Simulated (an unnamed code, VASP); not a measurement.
**N (N2) in two plane-wave programs**

Aim: how closely do two programs agree when they are given the same cell, functional and k mesh? The structure shown is the end of the VASP relaxation below.

Main program and level: unnamed code; plane waves, with VASP 6.6.1 beside it; single point at LDA.

## (1) Starting point

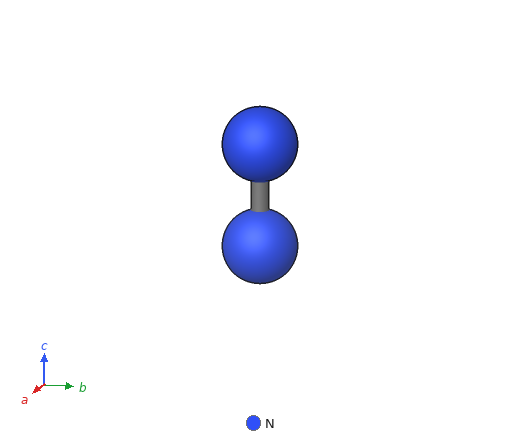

The starting structure, seen slightly off an axis (nitrogen blue).

The cell holds 2 atoms: 2 N. Cell: a = 11.000 Å, b = 11.500 Å, c = 14.000 Å, α = 90.0°, β = 90.0°, γ = 90.0°. Vacuum lies along a, b and c.

Structure file:

```xyz
2
Lattice="11.0000 0.0000 0.0000 0.0000 11.5000 0.0000 0.0000 0.0000 14.0000" Properties=species:S:1:pos:R:3
N     5.5000    5.7500    6.4482
N     5.5000    5.7500    7.5518
```

## (2) VASP: relaxation, LDA

This run makes the geometry at which the two programs are then compared.

Lines of VASP's logs that name or quote its potential files are left out.

Input file INCAR:

```
SYSTEM = N
PREC = Normal
ENCUT = 400
EDIFF = 1E-05
NELM = 120
ISMEAR = 0
SIGMA = 0.01
LREAL = Auto
ALGO = Fast
GGA = CA
NBANDS = 11
LORBIT = 11
LWAVE = .FALSE.
LCHARG = .FALSE.
NCORE = 4
IBRION = 2
NSW = 20
ISIF = 2
EDIFFG = -0.03
POTIM = 0.4
MAXMIX = 40
ISYM = 0
```

Input file POSCAR:

```
N
1.0
   11.0000000000      0.0000000000      0.0000000000
    0.0000000000     11.5000000000      0.0000000000
    0.0000000000      0.0000000000     14.0000000000
N
2
Direct
    0.5000000000      0.5000000000      0.4607142900
    0.5000000000      0.5000000000      0.5392857100
```

Input file KPOINTS:

```
Automatic mesh
0
Gamma
1 1 1
0 0 0
```

PAW data sets: N (LDA family, release 64).

The run is started by

```sh
mpirun -np 4 vasp_gam
```

Numbers of over 12 decimals in the logs are rounded to 6 here.

Output:

```text
[banner, memory and clock lines left out]
running    4 mpi-ranks, on    1 nodes
 distrk:  each k-point on    4 cores,    1 groups
 distr:  one band on    4 cores,    1 groups

 POSCAR found type information on POSCAR N
 POSCAR found :  1 types and       2 ions
|                                                                             |
|               ----> ADVICE to this user running VASP <----                  |
|                                                                             |
|     You have a (more or less) 'small supercell' and for smaller cells       |
|     it is recommended to use the reciprocal-space projection scheme!        |
|     The real-space optimization is not efficient for small cells and it     |
|     is also less accurate ...                                               |
|     Therefore, set LREAL=.FALSE. in the INCAR file.                         |
|                                                                             |

 LDA part: xc-table for (Slater(with rela. corr.)+CA(PZ))
 , standard interpolation
 POSCAR, INCAR and KPOINTS ok, starting setup
 FFT: planning ... GRIDC
 FFT: planning ... GRID_SOFT
 FFT: planning ... GRID
 WAVECAR not read
 entering main loop
       N       E                     dE             d eps       ncg     rms          rms(c)
DAV:   1     0.100228453755E+03    0.10023E+03   -0.21352E+03    30   0.391E+02
DAV:   2     0.126235124054E+02   -0.87605E+02   -0.87367E+02    41   0.752E+01
DAV:   3    -0.163426870032E+02   -0.28966E+02   -0.28951E+02    28   0.773E+01
DAV:   4    -0.184626736735E+02   -0.21200E+01   -0.21199E+01    44   0.250E+01
DAV:   5    -0.184645052762E+02   -0.18316E-02   -0.18316E-02    25   0.685E-01    0.812E+00
RMM:   6    -0.176737115615E+02    0.79079E+00   -0.10106E+00    22   0.659E+00    0.457E+00
RMM:   7    -0.174944620631E+02    0.17925E+00   -0.11801E+00    22   0.686E+00    0.116E+00
RMM:   8    -0.174887116794E+02    0.57504E-02   -0.19728E-01    22   0.321E+00    0.402E-01
RMM:   9    -0.174835967124E+02    0.51150E-02   -0.20505E-02    22   0.105E+00    0.629E-02
RMM:  10    -0.174857342625E+02   -0.21376E-02   -0.74585E-03    22   0.562E-01    0.106E-01
RMM:  11    -0.174865053155E+02   -0.77105E-03   -0.12163E-03    22   0.259E-01    0.169E-02
RMM:  12    -0.174868581142E+02   -0.35280E-03   -0.16675E-04    22   0.900E-02    0.122E-02
RMM:  13    -0.174878919311E+02   -0.10338E-02   -0.23827E-04    22   0.795E-02    0.157E-02
RMM:  14    -0.174879276416E+02   -0.35710E-04   -0.78758E-05    21   0.384E-02    0.430E-03
RMM:  15    -0.174882263004E+02   -0.29866E-03   -0.31058E-05    21   0.328E-02    0.790E-03
RMM:  16    -0.174883038553E+02   -0.77555E-04   -0.12964E-05    18   0.188E-02    0.256E-03
RMM:  17    -0.174883516337E+02   -0.47778E-04   -0.93529E-06    17   0.185E-02    0.499E-03
RMM:  18    -0.174883569541E+02   -0.53204E-05   -0.14681E-06    17   0.850E-03
   1 F= -.17488357E+02 E0= -.17488357E+02  d E =-.174884E+02
 curvature:   0.00 expect dE= 0.000E+00 dE for cont linesearch  0.000E+00
 trial: gam= 0.00000 g(F)=  0.235E-01 g(S)=  0.000E+00 ort = 0.000E+00 (trialstep = 0.100E+01)
 search vector abs. value=  0.235E-01
 bond charge predicted
       N       E                     dE             d eps       ncg     rms          rms(c)
DAV:   1    -0.174013193060E+02    0.87032E-01   -0.50259E+00    22   0.183E+01    0.102E+00
RMM:   2    -0.173802728789E+02    0.21046E-01   -0.67275E-02    22   0.196E+00    0.457E-01
RMM:   3    -0.173776311354E+02    0.26417E-02   -0.15204E-02    22   0.959E-01    0.179E-01
RMM:   4    -0.173809351874E+02   -0.33041E-02   -0.11215E-03    22   0.240E-01    0.116E-01
RMM:   5    -0.173836895903E+02   -0.27544E-02   -0.77585E-04    22   0.161E-01    0.539E-02
RMM:   6    -0.173837650170E+02   -0.75427E-04   -0.53935E-04    22   0.132E-01    0.271E-02
RMM:   7    -0.173840414749E+02   -0.27646E-03   -0.21504E-04    23   0.793E-02    0.173E-02
RMM:   8    -0.173841919418E+02   -0.15047E-03   -0.15979E-05    19   0.265E-02    0.132E-02
RMM:   9    -0.173842300866E+02   -0.38145E-04   -0.65715E-06    17   0.159E-02    0.733E-03
RMM:  10    -0.173842551594E+02   -0.25073E-04   -0.11444E-05    17   0.213E-02    0.179E-03
RMM:  11    -0.173842664364E+02   -0.11277E-04   -0.14820E-06    17   0.725E-03    0.205E-03
RMM:  12    -0.173842687901E+02   -0.23537E-05   -0.12274E-07    13   0.352E-03
   2 F= -.17384269E+02 E0= -.17384269E+02  d E =0.104088E+00
 trial-energy change:    0.104088  1 .order    0.097306   -0.023547    0.218159
 step:   0.0844(harm=  0.0974)  dis= 0.00180  next Energy=   -17.489347 (dE=-0.990E-03)
 bond charge predicted
       N       E                     dE             d eps       ncg     rms          rms(c)
DAV:   1    -0.175025332069E+02   -0.11827E+00   -0.42000E+00    22   0.168E+01    0.964E-01
RMM:   2    -0.174895222828E+02    0.13011E-01   -0.44807E-02    22   0.172E+00    0.232E-01
RMM:   3    -0.174891734684E+02    0.34881E-03   -0.95123E-03    22   0.729E-01    0.795E-02
RMM:   4    -0.174893323160E+02   -0.15885E-03   -0.32380E-03    22   0.368E-01    0.301E-02
RMM:   5    -0.174893627397E+02   -0.30424E-04   -0.37521E-04    22   0.131E-01    0.266E-02
RMM:   6    -0.174893589448E+02    0.37949E-05   -0.63704E-05    22   0.483E-02
   3 F= -.17489359E+02 E0= -.17489359E+02  d E =-.100199E-02
 curvature:  -0.05 expect dE=-0.320E-07 dE for cont linesearch -0.320E-07
 trial: gam=-0.00526 g(F)=  0.658E-06 g(S)=  0.000E+00 ort = 0.124E-03 (trialstep = 0.817E+00)
 search vector abs. value=  0.136E-09
 reached required accuracy - stopping structural energy minimisation
```

Hardware: 4 MPI ranks of Intel Xeon 6975P-C (Granite Rapids), shared host.

Parts of OUTCAR (step 2):

```text
ion  position               nearest neighbor table
   1  0.500  0.500  0.461-   2 1.10
   2  0.500  0.500  0.539-   1 1.10

 Found      1 irreducible k-points:

   k-points           NKPTS =      1   k-points in BZ     NKDIM =      1   number of bands    NBANDS=     11

   dimension x,y,z NGX =    54 NGY =   56 NGZ =   70
   dimension x,y,z NGXF=   108 NGYF=  112 NGZF=  140

   ENCUT  =  400.0 eV  29.40 Ry    5.42 a.u.  17.94 18.75 22.83*2*pi/ulx,y,z

   NELECT =      10.0000    total number of electrons

 k-points in reciprocal lattice and weights: Automatic mesh
   0.00000000  0.00000000  0.00000000       1.000

 average (electrostatic) potential at core
       1 -76.0542       2 -76.0542

 E-fermi : -10.2309

 k-point     1 :       0.0000    0.0000    0.0000
  band No.  band energies     occupation
      1     -28.2929      2.00000
      2     -13.3572      2.00000
      3     -11.8000      2.00000
      4     -11.7988      2.00000
      5     -10.2834      2.00000
      6      -2.2000      0.00000
      7      -2.1990      0.00000
      8      -0.1368      0.00000
      9       0.6232      0.00000
     10       0.6359      0.00000
    ...

  Total       -0.9493719     -0.9156104     -0.9782133      0.0000399      0.0000295     -0.0000323
  in kB       -0.8588719     -0.8283288     -0.8849639      0.0000361      0.0000267     -0.0000292
  external PRESSURE =      -0.8573882 kB  Pullay stress =       0.0000000 kB

  energy-cutoff  :      400.00
  volume of cell :     1771.00
      direct lattice vectors                 reciprocal lattice vectors
    11.000000000  0.000000000  0.000000000     0.090909091  0.000000000  0.000000000
     0.000000000 11.500000000  0.000000000     0.000000000  0.086956522  0.000000000
     0.000000000  0.000000000 14.000000000     0.000000000  0.000000000  0.071428571

 POSITION                                       TOTAL-FORCE (eV/Angst)
 -----------------------------------------------------------------------------------
      5.50000      5.75000      6.44820        -0.000011      0.000010     -0.002920
      5.50000      5.75000      7.55180         0.000011     -0.000010      0.002920
 -----------------------------------------------------------------------------------
    total drift:                                0.000010      0.000008     -0.000005

  FREE ENERGIE OF THE ION-ELECTRON SYSTEM (eV)
  ---------------------------------------------------
  free  energy   TOTEN  =       -17.4893589448 eV

  energy  without entropy=      -17.4893589448  energy(sigma->0) =      -17.48935894

 reached required accuracy - stopping structural energy minimisation

 total charge
# of ion       s       p       d       tot
------------------------------------------
    1        1.377   2.467   0.000   3.844
    2        1.377   2.467   0.000   3.844
--------------------------------------------------
tot          2.754   4.934   0.000   7.688
```

## (3) the unnamed code: single point, LDA

The unnamed code runs on its default PAW (the set named soft_2) files.

The same cell, functional (in two slightly different forms), mesh and smearing now go to the unnamed code, which takes its cutoff from its data sets.

Input file input.yaml:

```yaml
crystal:
  lattice:
    - [11.0, 0.0, 0.0]
    - [0.0, 11.5, 0.0]
    - [0.0, 0.0, 14.0]
  atoms:
    - { symbol: "N", position: [0.50000001, 0.49999999, 0.46058577] }
    - { symbol: "N", position: [0.49999999, 0.50000001, 0.53941423] }
hamiltonian:
  xc: lda
  pseudopotentials: { kind: paw }
kpoints:
  mp_grid: { grid: [1, 1, 1] }
scf:
  occupations: { method: gaussian, width: 0.01 }
  n_extra_bands: 4
output:
  forces: true
  eigenvalues: true
```

The run is started by

```sh
dft run input.yaml --threads 8 --pin off --max-ram 18432MiB --backend cpu --events-out ev --progress --plain --runs-dir out
```

Output:

```text
scf.n_extra_bands = 4 over 5 filled bands (N_el = 10.0): the run solves 9 bands
Engine: dft, aarch64-unknown-linux-gnu
Pseudopotentials: kind: paw
Pseudopotential: N, paw, valence charge 5, recommended cutoff 420 eV (normal), N.paw
Functional definition: SPW92
  exchange = slater_x
  correlation = pw_c
Crystal: 2 atoms, lattice volume = 1771.000 Å³
Basis set: ecut = 420 eV, 34701 PW (Γ)
Bands: 9, of which v1, the nominal top of the filled ones, is band 5 counted from 1 (4 counted from 0)
Symmetry: 8 space group operations
Space group: Pmmm (ITA 47), of the structure as read, at distance tolerance 1.2e-4 Å
k-points: 1
Non-local potential: N, projectors of the file, l = 0: 2, l = 1: 2, l = 2: 1
PAW form: soft (Blöchl's): semilocal exchange-correlation on the pseudo side does not see the compensation charge
PAW frozen core: N, regenerated for the run's functional, and the local potential with it (the file was generated under x = pbe(κ = 0.804, μ = 0.219515), c = pbe(β = 0.066725))
PAW one-centre angular grid: N, 110 points (default); XC on 64 Gauss nodes
Initial density: superposition of atomic densities (neutral atoms: chi_scale 0, normalization atom), corrected by the library's trained network
Initial wavefunctions: pseudopotential atomic-orbital guess
Functional: x = slater, c = lda
SCF iter   1: F=—  HF=-747.135853 eV  |F-HF|=—  |Δ(HF+E_count)|=         —  Δρ=1.19e-3  dr2=2.43e-2  ethr=1.77e-3  ⟨swp⟩=5.0  Hψ=59  notcnv=0
preconditioner: auto → Resta (q_TF=auto, 1.151 Å⁻¹)  ε∞=1.1  [insulator: Δε(μ)=8.146 eV  Ē_g=10.595 eV  σ=0.010 eV  W_gap=1.00  n_scr=40 (ndim 8)  ℏωp=2.5 eV  f_vac=0.959  D(μ)=0.00/eV (n_scr^D=0)  ε∞_Penn≈1.1  vacuum switching on, ρ_ref=8.1e-3 e/Å³]
SCF iter   2: F=—  HF=-747.136663 eV  |F-HF|=—  |Δ(HF+E_count)|=   8.11e-4  Δρ=4.70e-4  dr2=1.88e-3  ethr=2.43e-4  ⟨swp⟩=3.0  Hψ=27  notcnv=0
SCF iter   3: F=—  HF=-747.142800 eV  |F-HF|=—  |Δ(HF+E_count)|=   6.14e-3  Δρ=1.51e-4  dr2=2.46e-4  ethr=1.88e-5  ⟨swp⟩=5.0  Hψ=22  notcnv=0
SCF iter   4: F=—  HF=-747.144640 eV  |F-HF|=—  |Δ(HF+E_count)|=   1.84e-3  Δρ=1.66e-5  dr2=2.20e-6  ethr=2.46e-6  ⟨swp⟩=6.0  Hψ=24  notcnv=0
SCF iter   5: F=—  HF=-747.144642 eV  |F-HF|=—  |Δ(HF+E_count)|=   1.40e-6  Δρ=5.41e-6  dr2=2.77e-7  ethr=2.20e-8  ⟨swp⟩=3.0  Hψ=20  notcnv=0
SCF iter   6: F=-747.144642 eV  HF=-747.144642 eV  |F-HF|=1.00e-9  |Δ(HF+E_count)|=   1.27e-7  Δρ=1.23e-6  dr2=1.40e-8  ethr=1.00e-9  ⟨swp⟩=9.0  Hψ=57  notcnv=0
SCF 1 converged in 6 iterations: F = -747.144642 eV  dr2 = 1.40e-8
  greatest PAW one-centre occupation: 0.850 electrons in one spin orbital (limit 2), on the N atom at site 1 (counted from 0), in its partial waves of l = 0
SCF converged after 6 iterations
Free energy (F): -747.144642 eV
Harris-Foulkes:  -747.144642 eV  (|F-HF|=1.00e-9)
Internal energy: -747.144642 eV  (E = F + TS)
E sigma→0 (E₀):  -747.144642 eV
Fermi energy:    -6.234510 eV
--- Per-component energies (eV) ---
  E_band       = -150.301064
  E_kinetic    = 249.186574
  E_local      = -1499.806711  (includes V_loc(G=0)·N_el)
  E_nonlocal   = 98.775864
  E_hartree    = 592.512754
  E_xc         = -112.183263
  E_vxc        = -143.099387  (∫ρ·V_xc dr)
  E_paw        = -236.242332  (= ΣΔE_a)
  E_vpaw       = -40.384338  (= ΣTr[D̂ρ^β])
  E_aug_tail   = 0.000166  (compensation charges beyond the density's cutoff)
  E_ewald      = 160.452218
  E_core_change = 0.160088  (= ΣΔE_core)
  E_smearing   = -0.000000  (= −TS)
  E_closure    = -0.000000  (closes the sum)
  Σ components = -747.144642   (vs F -747.144642, Δ=0.00e0)
--- Forces (eV/Å), atoms counted from 1 ---
  atom   1  N      0.00000000     0.00000000     1.47091206
  atom   2  N      0.00000000     0.00000000    -1.47091206
  max |Σ_I F_I| component: 2.22e-16 eV/Å
--- Band table (eV) ---
  k-point 0: bands = ["-28.0299", "-13.3653", "-11.7297", "-11.7296", "-10.2961", "-2.1729", "-2.1729", "-0.1082", "0.6572"]
```

Wall time 1.5 s (8 threads of Arm Neoverse N1, shared host); peak memory 0.66 GiB.

## (4) Differences

Known differences besides the PAW data sets themselves: the two LDA forms differ slightly; the cutoff is 420 eV in the unnamed code and 400 eV in VASP (PREC = Normal, projectors in real space); the unnamed code makes its cores anew for this functional, VASP keeps those of its LDA data sets. Total energies have different zeros and are not compared.

Both answers:

| quantity | unnamed code | VASP | difference |
| --- | --- | --- | --- |
| gap on the k mesh (eV) | 8.123 | 8.083 | +0.040 |

At this near-relaxed geometry the largest component of a force difference is 1474 meV/Å.

## (5) Looking for the cause

The difference is large enough to ask for its cause, so further runs change the set-up of one program at a time, as the table lists.

| run | r.m.s. force difference (meV/Å) |
| --- | --- |
| as above | 851 |
| cores kept as stored, as VASP does, whose cores stay as stored | 761 |
| unnamed code's larger PAW set (cutoff 900 eV) | 755 |
| norm-conserving potentials (cutoff 1143 eV) | 535 |

Wall times of the further runs, in the table's order: the unnamed code 0.91 s, the unnamed code 4.4 s and the unnamed code 5.5 s, on 8 threads of Arm Neoverse N1, shared host.

## (6) Outcome

```
r.m.s. force difference (single point, LDA) : 851 meV/Å
```

The r.m.s. force difference is 851 meV/Å (single point, LDA), beyond the 12 meV/Å picked in this series as the mark of a large difference. For single point, LDA: norm-conserving potentials (cutoff 1143 eV) cuts the r.m.s. force difference from 851 to 535 meV/Å; whether that points to the cause isn't shown, since only the unnamed code's side was varied. Differences of this kind measure data sets and numerical settings, not the functional's error against experiment.

[Lines on the potential files, build, host, timing and source positions are cut from VASP's logs without a mark.]

[Logs are printed without paths, hosts, clocks, repeated set-up lines and the standing remarks that a program may print on its own settings, such as how far it seeks lower states.]

[Hosts, paths, dates, database ids (printed as entryN), source tags and the programs' standing remarks are cut or masked in the printed files.]
